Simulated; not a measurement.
**Run report: CaVC2O6, density-of-states calculation**

CaVC2O6 (R-3, 10 atoms in the cell), computed with DFT with PBEsol, PAW plane waves, no spin polarisation.

The structure is a generated one, with these elements put on the sites of a known structure type; it need not be a known phase. Figures and captions count atoms from 1; the log counts them from 0 in places.

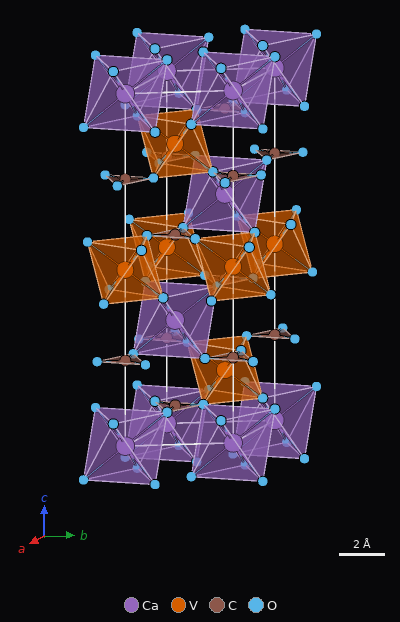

Fig. 1: The structure (polyhedral view of the cell 3 times as large as that of the calculation, set on its symmetry axes, seen slightly off an axis; polyhedra are completed across the faces of the cell).

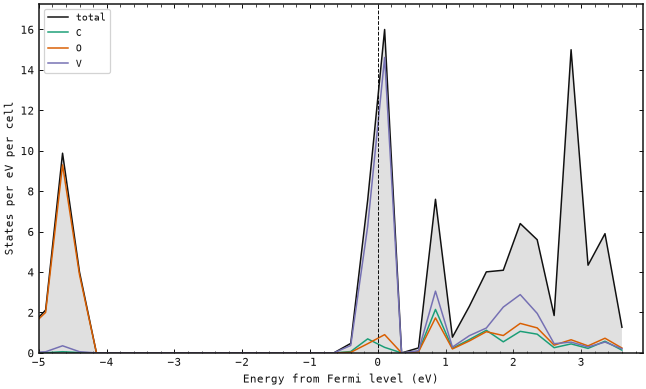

Fig. 2: Density of states (projected on Löwdin-orthogonalised atomic shells), with energies from the Fermi level. There are states at the Fermi level: a metal at this level of theory.

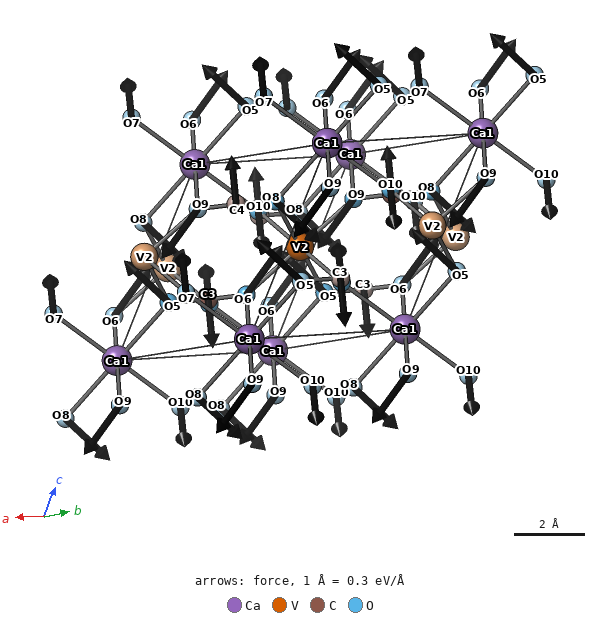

Fig. 3: Forces on the atoms as black arrows (ball-and-stick view of the cell of the calculation, seen at an oblique angle; neighbours outside the cell are drawn fainter; atoms are numbered from 1 in the order of the input). The largest act on all 6 O atoms (0.56 eV/Å); C3, C4 (0.43 eV/Å). The geometry is not a stationary point of this energy.

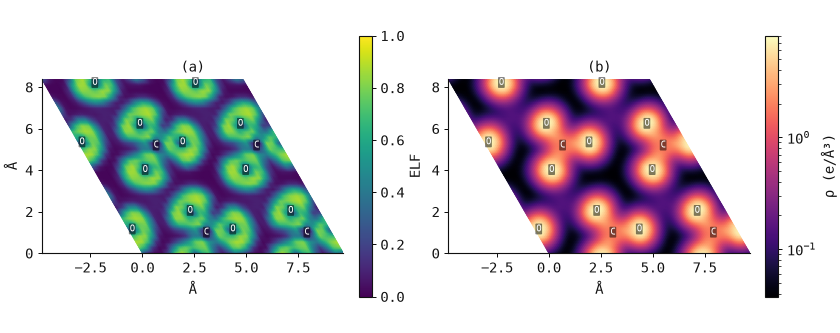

Fig. 4: (a) electron localisation function; (b) valence pseudo-density on the plane of lattice vectors 1 and 2 of the input at fractional height 0.273 along vector 3, 2 × 2 cells, interpolated from points about 0.3 Å apart. The plane passes within 0.2 Å of C and O sites. The density in this plane falls to 0.04 e/Å³ at its lowest. The fields are smooth PAW fields, not the true ones close to the nuclei.

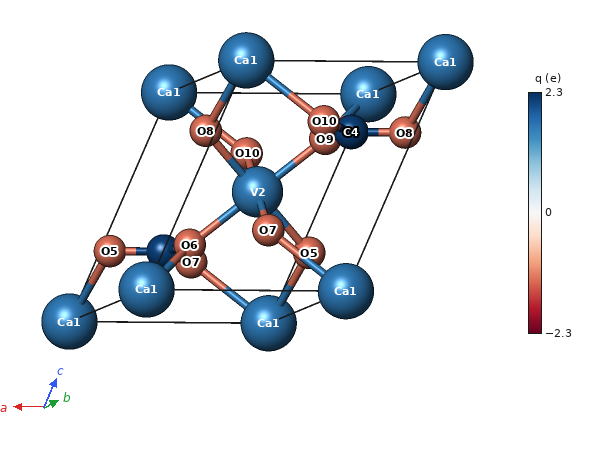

Fig. 5: Bader charges, as the colour of each atom (ball-and-stick view of the cell of the calculation, seen at an oblique angle; atoms are numbered from 1 in the order of the input). By element: Ca +1.63, V +1.61, C +2.15 and O −1.26 e.

The input that produced these results follows, with the program's output.

### The input
```yaml
crystal:
  lattice:
    - [4.84258355, 0.0, 0.0]
    - [-2.42129178, 4.19380045, 0.0]
    - [-2.42129178, 1.39792976, 5.37157453]
  atoms:
    - { symbol: Ca, position: [0.0, 0.0, 0.0] }
    - { symbol: V, position: [0.5, 0.5, 0.5] }
    - { symbol: C, position: [0.7577, 0.2423, 0.2731] }
    - { symbol: C, position: [0.2423, 0.7577, 0.7269] }
    - { symbol: O, position: [0.0389, 0.279, 0.268] }
    - { symbol: O, position: [0.721, 0.4919, 0.268] }
    - { symbol: O, position: [0.5081, 0.9611, 0.268] }
    - { symbol: O, position: [0.9611, 0.721, 0.732] }
    - { symbol: O, position: [0.279, 0.5081, 0.732] }
    - { symbol: O, position: [0.4919, 0.0389, 0.732] }
  symmetry: { tolerance: 0.0003 }
kpoints:
  mp_grid: { grid: [6, 6, 6], shift: [0, 0, 0] }
magnetization:
  spin_polarized: false
scf:
  occupations: { method: fermi_dirac }
  lower_state_search: "off"
  max_iter: 200
hamiltonian:
  pseudopotentials: { kind: paw }
  xc: pbesol
basis:
  ecutwfc: 420
  fft_grid_basis: typed
output:
  forces: true
  stress: true
  eigenvalues: true
  bader: true
  populations: true
  elf: true
  write_potential: true
  volumetric_format: npy
  dos:
    e_range: [-12, 8]
    de: 0.05
    projected: { site_lists: { C: [C], Ca: [Ca], O: [O], V: [V] } }
checkpoint:
  read: saved_state
```

Run as:
```bash
dft run input.yaml --threads 1 --pin off --max-ram 2560MiB --backend cpu --events-out ev --progress --plain --runs-dir out
```

### The program's output
```
Warning: crystal.lattice misses the space group found at crystal.symmetry.tolerance 3.0e-4 in a digit that the deck types, which is why this is a warning: making the lattice exact moves one of its numbers by a whole unit of that number's last typed decimal, or more. The operation that it misses by the most changes a squared length by the fraction 1.20e-6. The run uses the lattice that is a stretch of the typed one, with no rotation, onto the one that keeps every operation to a double's rounding (on a very oblique basis the stretch itself rounds by more); the deck's lattice vector that moved farthest moved by 1.91e-6 Å. To run the lattice as typed, set crystal.symmetry.tolerance under 1.20e-6, the least fraction by which an operation that the lattice misses changes a squared length (the same key also sets how far an atom may lie from its image, so lowering it can lose operations that the atoms keep only within it), or set crystal.symmetry.detect: false (a key that needs symmetry detection or time reversal refuses this as the deck is read). crystal.lattice made exact, in Å and degrees: [[4.842583593735074, 2.886751102612382e-9, 1.5025353844536303e-9], [-2.421291799367537, 4.193800410680688, 1.452725428111345e-6], [-2.4212917993675376, 1.3979316075979873, 5.371575013741932]]. Pasted over the deck's crystal.lattice, beside positions in fractional coordinates, it runs the same cell (given as lengths and angles, that cell in the form's own orientation, a rigid turn of the misfit's size from the one run here, for which a checkpoint.post_process_only pass over this run's state can be refused: where this run relaxes nothing, give such a pass this deck's own crystal.lattice, as typed; behind a relaxation, as crystal.lattice, the state's own cell, identity.cell in its checkpoint.json), and a matrix so pasted ends this notice, except on a very skew basis of the lattice, where the rounding of the pasted numbers themselves can read as a misfit: the cell is then moved again, and that move is told again. The lattice as run is in this notice's lattice.as_run_ang field (Run.prep()["deck_notices"] in Python, the deck_notice line of an events file, deck_notices of dft run --dry-run=json, or deck_notices in record.json in the deck's checkpoint.write directory).
Warning: checkpoint.read: basis.xc_grid differs: saved 1, current 2 (points along each axis for each point of the dense box; where the key is left out runs that use forces, runs that use the stress, dielectric runs by a finite field, finite-displacement phonons, runs of phonons.displacement_patterns under a GGA or a meta-GGA, phonons by method: dfpt, dielectric runs by the response, runs on support functions, runs on PAW files under a meta-GGA or a hybrid on one, runs at kind: all_electron or under a hybrid on a GGA, runs under a text's formulas of a gradient, and runs on PAW files that evaluate rPW86 or Becke's exchange or LYP's correlation can take a finer level, which can go by the root key accuracy; a number is taken as typed: the saved number, typed, holds this deck to the state's level, where the deck is accepted there); the SCF iterates at this deck's level from the saved density; a trajectory continued from that state goes on on another energy surface; basis.xc_grid: 1, typed and accepted, keeps it on the saved one
Engine: dft, x86_64-unknown-linux-gnu
Pseudopotentials: kind: paw
Pseudopotential: Ca, paw, valence charge 10, recommended cutoff 420 eV (normal), Ca.paw
Pseudopotential: V, paw, valence charge 13, recommended cutoff 420 eV (normal), V.paw
Pseudopotential: C, paw, valence charge 4, recommended cutoff 420 eV (normal), C.paw
Pseudopotential: O, paw, valence charge 6, recommended cutoff 420 eV (normal), O.paw
Functional definition: PBEsol
  exchange = pbesol_x
  correlation = pbesol_c
Crystal: 10 atoms, lattice volume = 109.090 Å³
Basis set: ecut = 420 eV, 2123 PW (Γ), exchange–correlation on 72×72×90 points (8 copies of the dense FFT grid, shifted against one another)
Bands: 44, of which v1, the nominal top of the filled ones, is band 34 counted from 1 (33 counted from 0)
Symmetry: 6 space group operations
Space group: R-3 (ITA 148), of the structure as read, at distance tolerance 1.4e-3 Å
k-points: 40 of 216
Non-local potential: Ca, projectors of the file, l = 0: 3, l = 1: 2, l = 2: 2
Non-local potential: V, projectors of the file, l = 0: 3, l = 1: 2, l = 2: 3, l = 3: 1
Non-local potential: C, projectors of the file, l = 0: 2, l = 1: 2, l = 2: 1
Non-local potential: O, projectors of the file, l = 0: 2, l = 1: 2, l = 2: 1
PAW form: soft (Blöchl's): semilocal exchange-correlation on the pseudo side does not see the compensation charge
PAW frozen core: Ca, regenerated for the run's functional, and the local potential with it (the file was generated under x = pbe(κ = 0.804, μ = 0.2195149727645171), c = pbe(β = 0.06672455060314922))
PAW frozen core: V, regenerated for the run's functional, and the local potential with it (the file was generated under x = pbe(κ = 0.804, μ = 0.2195149727645171), c = pbe(β = 0.06672455060314922))
PAW frozen core: C, regenerated for the run's functional, and the local potential with it (the file was generated under x = pbe(κ = 0.804, μ = 0.2195149727645171), c = pbe(β = 0.06672455060314922))
PAW frozen core: O, regenerated for the run's functional, and the local potential with it (the file was generated under x = pbe(κ = 0.804, μ = 0.2195149727645171), c = pbe(β = 0.06672455060314922))
PAW one-centre angular grid: Ca, 110 points (default); XC on 64 Gauss nodes
PAW one-centre angular grid: V, 590 points (default); XC on 64 Gauss nodes
PAW one-centre angular grid: C, 110 points (default); XC on 64 Gauss nodes
PAW one-centre angular grid: O, 110 points (default); XC on 64 Gauss nodes
Initial density: read from a saved state, or passed on in memory by an earlier SCF of this step, an earlier step, the calling program or the single point that the run made first
Initial wavefunctions: pseudopotential atomic-orbital guess
Functional: x = pbesol(κ = 0.804, μ = 0.12345679012345678), c = pbesol(β = 0.046)
iter 1 solved again at ethr=1.18e-6 eV; its pass at ethr=3.10e-3 eV (dr2=7.91e-4 eV) is discarded
SCF iter   1: F=—  HF=-8540.305840 eV  |F-HF|=—  |Δ(HF+E_count)|=         —  Δρ=1.56e-3  dr2=4.42e-4  ethr=1.18e-6  ⟨swp⟩=3.0  Hψ=12415  notcnv=0
preconditioner: auto → LDOS  [metal: Δε(μ)=0.012 eV  Ē_g=14.791 eV  σ=0.100 eV  W_gap=0.03  n_scr=28 (ndim 8)  ℏωp=26.8 eV  f_vac=0.029  D(μ)=11.00/eV (n_scr^D=144)  β→1.0]
SCF iter   2: F=—  HF=-8540.309949 eV  |F-HF|=—  |Δ(HF+E_count)|=   4.11e-3  Δρ=3.80e-4  dr2=1.72e-4  ethr=6.60e-7  ⟨swp⟩=2.0  Hψ=2583  notcnv=0
SCF iter   3: F=—  HF=-8540.309974 eV  |F-HF|=—  |Δ(HF+E_count)|=   2.45e-5  Δρ=6.46e-4  dr2=2.30e-4  ethr=2.57e-7  ⟨swp⟩=2.8  Hψ=3193  notcnv=0
SCF iter   4: F=—  HF=-8540.309933 eV  |F-HF|=—  |Δ(HF+E_count)|=   4.08e-5  Δρ=2.26e-4  dr2=6.79e-5  ethr=2.57e-7  ⟨swp⟩=1.1  Hψ=1765  notcnv=0
SCF iter   5: F=—  HF=-8540.309931 eV  |F-HF|=—  |Δ(HF+E_count)|=   1.73e-6  Δρ=1.01e-4  dr2=1.69e-5  ethr=1.01e-7  ⟨swp⟩=1.2  Hψ=1768  notcnv=0
SCF iter   6: F=—  HF=-8540.309931 eV  |F-HF|=—  |Δ(HF+E_count)|=   5.54e-7  Δρ=2.71e-5  dr2=8.51e-7  ethr=2.53e-8  ⟨swp⟩=2.0  Hψ=1876  notcnv=0
SCF iter   7: F=-8540.309931 eV  HF=-8540.309931 eV  |F-HF|=2.37e-8  |Δ(HF+E_count)|=   1.57e-7  Δρ=9.45e-6  dr2=6.85e-8  ethr=1.49e-10  ⟨swp⟩=7.7  Hψ=12430  notcnv=0
SCF 1 converged in 7 iterations: F = -8540.309931 eV  dr2 = 6.85e-8
  greatest PAW one-centre occupation: 0.999 electrons in one spin orbital (limit 2), on the V atom at site 1 (counted from 0), in its partial waves of l = 0
SCF converged after 7 iterations
Free energy (F): -8540.309931 eV
Harris-Foulkes:  -8540.309931 eV  (|F-HF|=2.37e-8)
Internal energy: -8539.981220 eV  (E = F + TS)
E sigma→0 (E₀):  -8540.145576 eV
Entropy (-TS):   -0.328710 eV (-32.871 meV/atom)
Fermi energy:    9.781258 eV
--- Per-component energies (eV) ---
  E_band       = -498.211475
  E_kinetic    = 1844.579463
  E_local      = -4581.659595  (includes V_loc(G=0)·N_el)
  E_nonlocal   = 369.652095
  E_hartree    = 1685.450766
  E_xc         = -791.813074
  E_vxc        = -1006.729700  (∫ρ·V_xc dr)
  E_paw        = -3032.106172  (= ΣΔE_a)
  E_vpaw       = -494.974692  (= ΣTr[D̂ρ^β])
  E_aug_tail   = 0.015064  (compensation charges beyond the density's cutoff)
  E_ewald      = -4034.622171
  E_core_change = 0.522402  (= ΣΔE_core)
  E_smearing   = -0.328710  (= −TS)
  E_closure    = -0.000000  (closes the sum)
  Σ components = -8540.309931   (vs F -8540.309931, Δ=0.00e0)
--- Forces (eV/Å), atoms counted from 1 ---
  atom   1  Ca     0.00000000     0.00000000     0.00000000
  atom   2  V      0.00000000     0.00000000     0.00000000
  atom   3  C      0.00000000     0.00000015    -0.42797637
  atom   4  C     -0.00000000    -0.00000015     0.42797637
  atom   5  O      0.40254189     0.05516925     0.38251387
  atom   6  O     -0.24904903     0.32102669     0.38251397
  atom   7  O     -0.15349286    -0.37619633     0.38251372
  atom   8  O     -0.40254189    -0.05516925    -0.38251387
  atom   9  O      0.24904903    -0.32102669    -0.38251397
  atom  10  O      0.15349286     0.37619633    -0.38251372
  max |Σ_I F_I| component: 8.33e-17 eV/Å
--- Stress (GPa, compression-positive) ---
       -1.857905       0.000001       0.000000
       -0.000001      -1.857905       0.000001
        0.000000       0.000001      -5.250028
  P = ⅓ Tr σ = -2.9886 GPa (-29.886 kbar)
--- Band table (eV; the first three rows and the last of 40) ---
  k-point 0: bands = ["-54.9173", "-32.2350", "-29.0032", "-28.9032", "-28.9032", "-16.0824", "-15.8329", "-13.6273", "-13.6273", "-13.2280", "-12.8386", "-12.8386", "-12.4032", "-12.4032", "-2.6135", "-2.2596", "-0.9205", "-0.6929", "-0.6929", "-0.4195", "-0.4195", "0.9495", "3.0320", "3.0320", "3.8680", "3.8680", "3.9608", "3.9608", "4.6217", "4.7748", "4.7748", "5.1331", "9.5891", "9.8197", "9.8197", "11.0852", "11.2035", "11.6313", "11.6313", "11.9573", "12.7984", "12.7984", "13.0549", "14.5154"]
  k-point 1: bands = ["-54.9173", "-32.2350", "-29.0032", "-28.9032", "-28.9032", "-16.0814", "-15.8347", "-13.6338", "-13.6338", "-13.2270", "-12.8152", "-12.8152", "-12.4203", "-12.4203", "-2.6272", "-2.2965", "-0.7719", "-0.6739", "-0.6739", "-0.4348", "-0.4348", "0.8417", "3.0707", "3.0707", "3.7354", "3.7354", "4.0898", "4.0898", "4.6538", "4.7205", "4.7205", "5.0851", "9.5242", "9.8274", "9.8274", "10.8625", "11.5672", "11.6534", "11.6534", "12.0384", "12.7680", "12.7680", "13.0606", "14.4974"]
  k-point 2: bands = ["-54.9174", "-32.2350", "-29.0032", "-28.9032", "-28.9032", "-16.0793", "-15.8385", "-13.6462", "-13.6462", "-13.2250", "-12.7621", "-12.7621", "-12.4617", "-12.4617", "-2.6563", "-2.3570", "-0.6261", "-0.6261", "-0.4767", "-0.4767", "-0.4044", "0.5406", "3.1729", "3.1729", "3.5678", "3.5678", "4.2506", "4.2506", "4.5834", "4.5834", "4.7362", "4.9719", "9.4045", "9.8426", "9.8426", "10.7551", "11.6657", "11.7014", "11.7014", "12.6735", "12.7025", "12.7025", "13.0928", "14.4632"]
  k-point 39: bands = ["-54.9173", "-32.2340", "-29.0026", "-28.9046", "-28.9046", "-15.8924", "-15.8921", "-13.6789", "-13.6115", "-13.5556", "-12.8142", "-12.6878", "-12.5200", "-12.4027", "-1.9440", "-1.9429", "-0.9239", "-0.5553", "-0.3594", "-0.3000", "0.2567", "0.2643", "2.7757", "2.8825", "3.1841", "3.4469", "3.5700", "3.6274", "4.2359", "4.3854", "5.2340", "5.2543", "9.7211", "9.7485", "9.9115", "10.7672", "10.7763", "12.0434", "12.1877", "12.6597", "12.7133", "13.0324", "14.0823", "14.2385"]
--- Löwdin populations: 10 sites ---
  site symbol       q [e]
     0     Ca      8.2799
     1      V     11.9684
     2      C      3.3483
     3      C      3.3483
     4      O      6.5719
     5      O      6.5719
     6      O      6.5719
     7      O      6.5719
     8      O      6.5719
     9      O      6.5719
  spilling = 0.009311 (of n_electrons = 67.000000)
--- Bader charges: 10 sites ---
  site symbol  charge [e]  shift [e]
     0     Ca      1.6311     0.0005
     1      V      1.6142     0.0015
     2      C      2.1527     0.0110
     3      C      2.1528     0.0110
     4      O     -1.2585     0.0040
     5      O     -1.2585     0.0040
     6      O     -1.2585     0.0040
     7      O     -1.2585     0.0040
     8      O     -1.2585     0.0040
     9      O     -1.2585     0.0040
  estimated error of the sums over rays = 3.2e-4 e
```

### Key numbers

```tsv
quantity	value
outcome	converged
space group (tolerance 0.01 Å)	R-3 (148)
electrons treated	67
free energy	−8540.3099 eV
Fermi energy	9.781 eV
pressure	−2.99 GPa
electronic character	metal
largest force (length of the vector)	0.558 eV/Å
hardware	1 thread of an x86-64 CPU, shared host
wall time	95 s
peak memory	0.59 GiB
```

### Notes

The program warns: the structure was made exactly symmetric. The run has no spin polarisation, so a magnetic state may lie lower.
